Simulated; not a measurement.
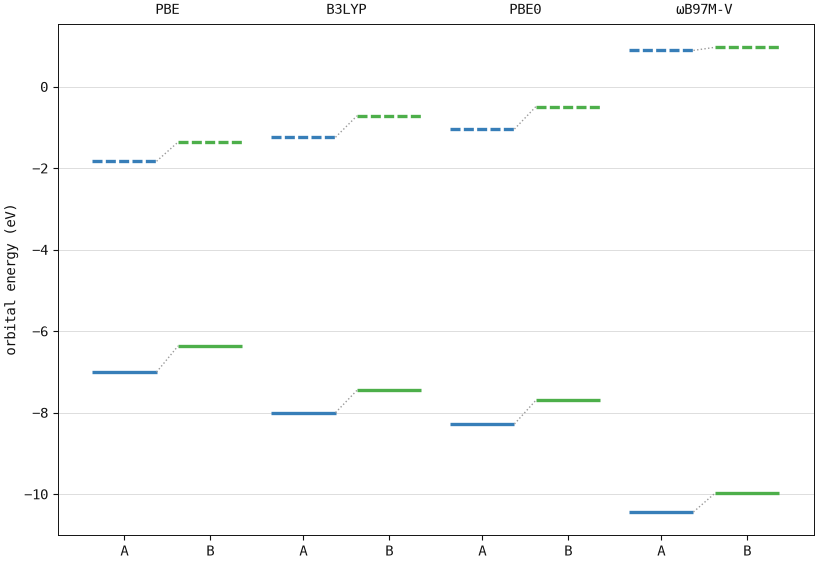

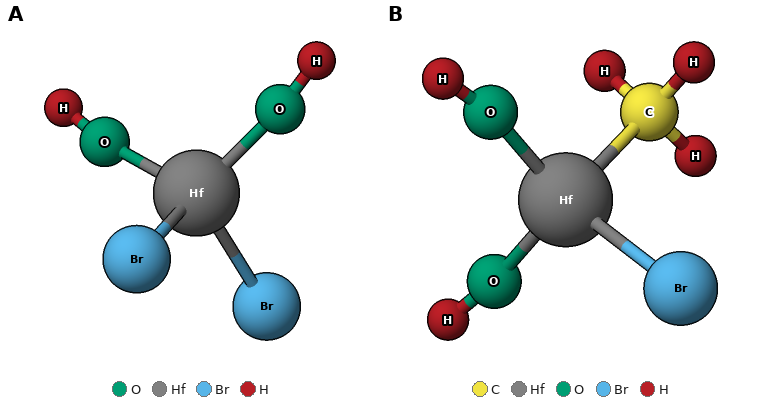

One change: A, HfH₂O₂Br₂ (SMILES [OH][Hf]([OH])([Br])[Br]), becomes B, CH₅BrHfO₂ (SMILES [CH3][Hf]([OH])([OH])[Br]). Br on Hf is replaced by CH₃. HOMO (solid) and LUMO (dashed) computed in def2-TZVPP at PBE0-D4/def2-TZVP geometries, both minima by their frequencies, gas phase. Empty levels above zero depend strongly on the basis.

Question: What does the change do to HOMO and LUMO?

Answer: PBE: the HOMO rises by 0.64 eV, the LUMO rises by 0.47 eV, and the separation goes from 5.18 to 5.00 eV. B3LYP: the HOMO rises by 0.55 eV, the LUMO rises by 0.53 eV, and the separation goes from 6.76 to 6.74 eV. PBE0: the HOMO rises by 0.58 eV, the LUMO rises by 0.55 eV, and the separation goes from 7.24 to 7.21 eV. ωB97M-V: the HOMO rises by 0.46 eV, the LUMO rises by 0.08 eV, and the separation goes from 11.33 to 10.95 eV.

Question: Do the functionals agree on the effect?

Answer: They agree on the direction for both levels; the HOMO shift lies between 0.46 and 0.64 eV and the LUMO shift between 0.08 and 0.55 eV, while the separations themselves differ by up to 6.2 eV between functionals.

Known limits of this run: core potentials past krypton; spin-orbit coupling is left out, and with Hf it can shift these values.
